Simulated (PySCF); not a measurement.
# NMR shielding calculation of C7H11NO

The run: NMR shielding calculation of C7H11NO, SMILES N#C[C@@H]1CCCOCC1. Method and program: GIAO B97-2/pcSseg-1 NMR shielding, non-relativistic, IEF-PCM chloroform (PySCF 2.14.0).

The geometry comes from this level: GFN2-xTB. Figures and captions count atoms from 1; the log counts them from 0 in places.

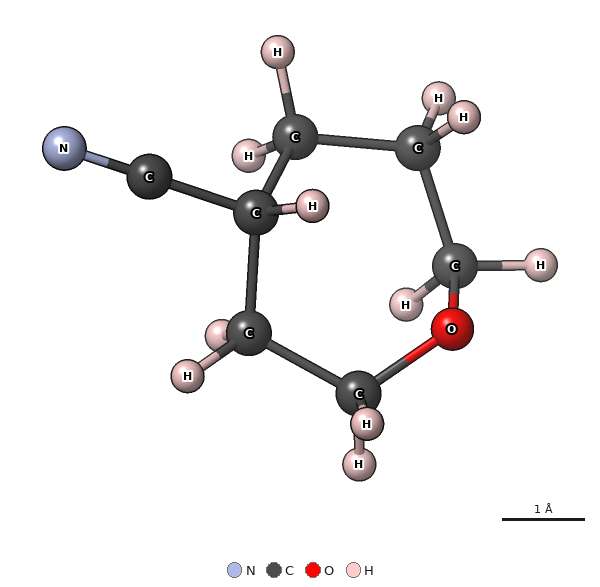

**Figure 1.** The input geometry (ball-and-stick view, seen at a tilt).

**Input**
```
{"job": {"xc": "B97-2", "basis": "pcSseg-1", "solvent": "chloroform", "kind": "nmr", "pop": true}, "charge": 0, "multiplicity": 1}
N     -1.699915     3.247895    -0.754251
C     -1.193347     2.293158    -0.381285
C     -0.551163     1.081014     0.070598
C      0.882448     1.039835    -0.487051
C      1.760980     0.012502     0.222607
C      1.157929    -1.395334     0.261137
O      0.055060    -1.464786     1.142105
C     -1.216001    -1.336895     0.555519
C     -1.388483    -0.128833    -0.378550
H     -0.514114     1.108364     1.166556
H      0.838913     0.818414    -1.556881
H      1.337648     2.027208    -0.374138
H      2.729900    -0.032865    -0.277622
H      1.926082     0.326141     1.255422
H      0.881748    -1.734113    -0.744193
H      1.905009    -2.087863     0.663505
H     -1.893940    -1.252619     1.409287
H     -1.472469    -2.252761    -0.000570
H     -1.103301    -0.393248    -1.399157
H     -2.448130     0.135462    -0.396076
```

The first line tells a small driver script what to run in PySCF; the rest is the geometry in Å.

Run as:
```bash
OMP_NUM_THREADS=1 python <driver script> task.json out
```

**Output**
```
coarse grid: 16576 points
cycle   1  E = -402.9834870177  dE =  1.165e+00  |g| = 6.688e-01  |ddm| = 4.001e+00
cycle   2  E = -402.8355993485  dE =  1.479e-01  |g| = 1.094e+00  |ddm| = 1.573e+00
cycle   3  E = -403.0676589260  dE = -2.321e-01  |g| = 1.843e-01  |ddm| = 1.040e+00
cycle   4  E = -403.0742811921  dE = -6.622e-03  |g| = 7.478e-02  |ddm| = 1.715e-01
cycle   5  E = -403.0753699505  dE = -1.089e-03  |g| = 1.677e-02  |ddm| = 6.395e-02
cycle   6  E = -403.0754233602  dE = -5.341e-05  |g| = 5.075e-03  |ddm| = 1.675e-02
cycle   7  E = -403.0754287934  dE = -5.433e-06  |g| = 9.002e-04  |ddm| = 4.561e-03
final grid: 159752 points
cycle   8  E = -403.1320332876  dE = -1.143e-04  |g| = 6.322e-03  |ddm| = 5.067e-02
cycle   9  E = -403.1320246438  dE =  8.644e-06  |g| = 9.455e-03  |ddm| = 1.252e-02
cycle  10  E = -403.1320405985  dE = -1.595e-05  |g| = 9.737e-04  |ddm| = 7.276e-03
cycle  11  E = -403.1320407013  dE = -1.028e-07  |g| = 7.068e-04  |ddm| = 1.103e-03
cycle  12  E = -403.1320408019  dE = -1.006e-07  |g| = 1.606e-04  |ddm| = 5.740e-04
cycle  13  E = -403.1320408072  dE = -5.305e-09  |g| = 3.562e-05  |ddm| = 1.617e-04
cycle  14  E = -403.1320408075  dE = -2.924e-10  |g| = 6.235e-06  |ddm| = 3.814e-05
```

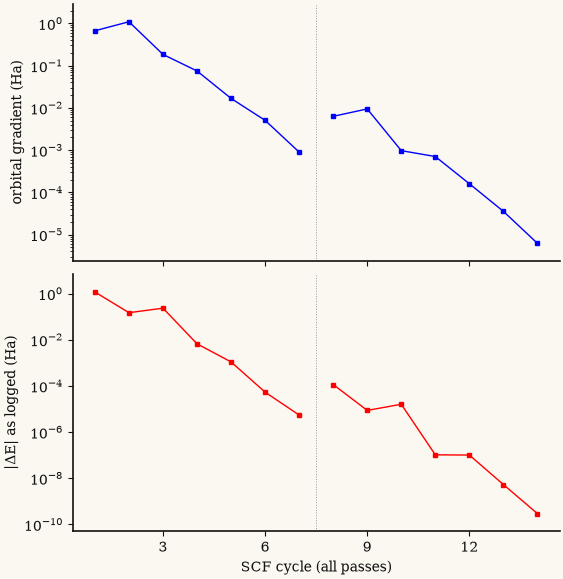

**Figure 2.** Convergence of the self-consistent field: orbital gradient and size of the energy change against the SCF cycle. The dotted line marks the change from a coarse to the final integration grid. The first 7 cycles use a coarse grid, the final grid takes over at cycle 8, and the field converges after 14 cycles in all.

```
converged SCF energy = -403.1320408075

GIAO shielding tensors (ppm)
atom      isotropic    diamagn.    paramagn.     s11        s22        s33       span
  0 N       -4.989     342.323    -347.312   -163.148   -140.307    288.488    451.636
  1 C       56.480     259.708    -203.228    -70.054    -56.397    295.891    365.945
  2 C      160.963     247.533     -86.569    149.562    161.599    171.729     22.167
  3 C      147.546     246.583     -99.037    138.904    144.085    159.651     20.747
  4 C      151.244     246.867     -95.623    142.723    153.770    157.239     14.516
  5 C      116.084     245.123    -129.039     82.606    106.889    158.759     76.153
  6 O      294.933     398.144    -103.211    270.059    291.654    323.088     53.029
  7 C      116.176     240.728    -124.553     87.224    103.069    158.233     71.008
  8 C      147.791     249.995    -102.204    128.452    142.955    171.964     43.512
  9 H       29.067      30.438      -1.371     24.646     29.918     32.637      7.991
 10 H       30.234      31.121      -0.887     26.672     29.058     34.973      8.301
 11 H       29.502      30.013      -0.511     24.336     29.053     35.118     10.782
 12 H       30.097      29.110       0.987     25.176     28.047     37.070     11.894
 13 H       30.133      30.074       0.058     26.125     28.441     35.832      9.706
 14 H       28.441      30.468      -2.027     24.972     27.193     33.157      8.184
 15 H       27.728      28.084      -0.356     21.930     27.412     33.842     11.912
 16 H       27.841      28.561      -0.719     22.496     27.171     33.858     11.362
 17 H       27.801      28.129      -0.328     22.598     27.331     33.472     10.874
 18 H       29.706      31.934      -2.228     27.080     28.456     33.581      6.502
 19 H       29.596      30.520      -0.924     24.722     28.909     35.158     10.437
```

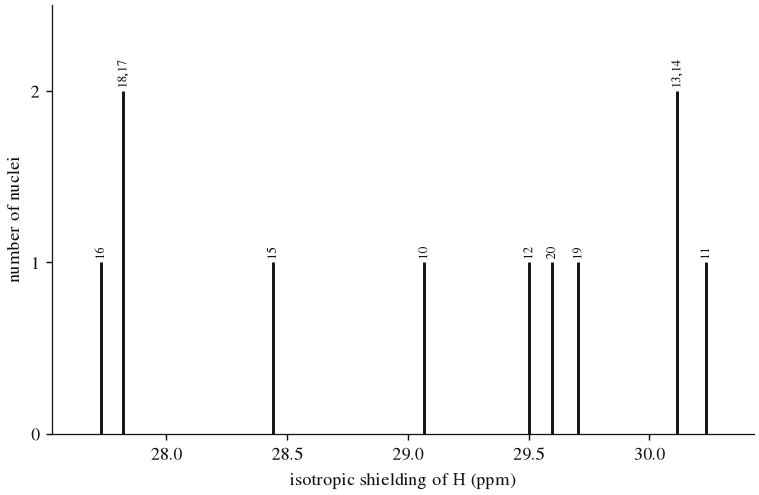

**Figure 3.** Isotropic shieldings of the hydrogen nuclei in this fixed geometry, labelled by atom number; shielding grows to the right, so chemical shift grows to the left. The least shielded is H16 (27.7 ppm), the most shielded H11 (30.2 ppm).

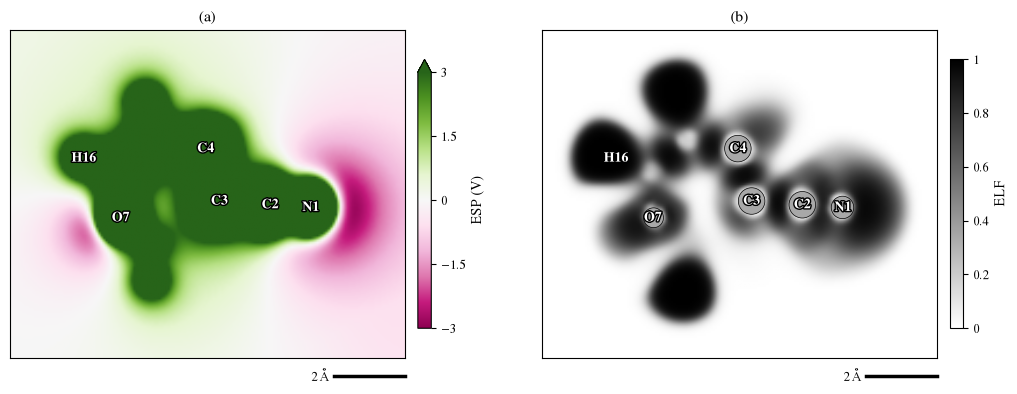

**Figure 4.** (a) electrostatic potential; (b) ELF on the plane of atoms C2, C3 and C4. Grey discs, where drawn, cover atomic cores. Atoms in the plane: N, C, O and H. C–N (1.14 Å): the ELF peaks at about 0.85 between the atoms (a multiple bond by its length, whose ELF region spreads away from the axis). C–C (1.54 Å): the ELF peaks at about 0.95 between the atoms, as expected for localised, shared-pair bonding.

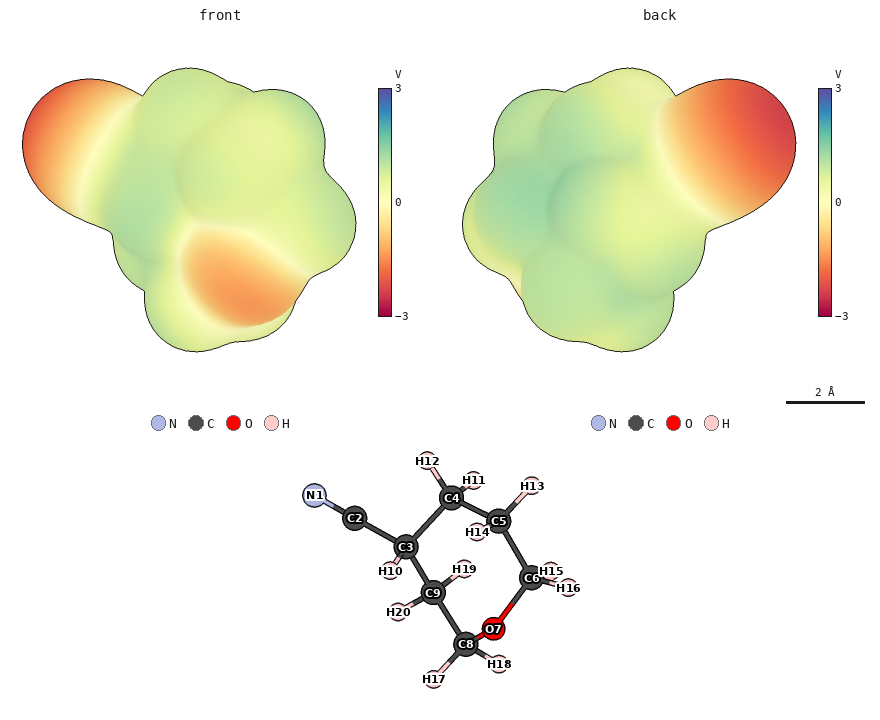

**Figure 5.** The electrostatic potential painted on the density surface at 0.002 e/bohr³, seen at a tilt and from behind; red is negative and blue positive. The bare structure is drawn below in the same view. A positive charge is drawn to the negative regions and a negative charge to the positive ones. Its dipole moment is 4.49 D.

**Summary**

```csv
quantity,value
outcome,converged
total energy,−403.132041 hartree
HOMO,−7.15 eV
LUMO,0.92 eV
dipole moment,4.49 D
"isotropic shielding, N",−5.0 ppm
"isotropic shielding, C",56.5 to 161.0 ppm
"isotropic shielding, O",294.9 ppm
"isotropic shielding, H",27.7 to 30.2 ppm
hardware,"1 CPU thread, shared host"
wall time,48 s
peak memory,1.1 GiB
```

Hardware used: one thread of Arm Neoverse V2. The machine was shared with other jobs.
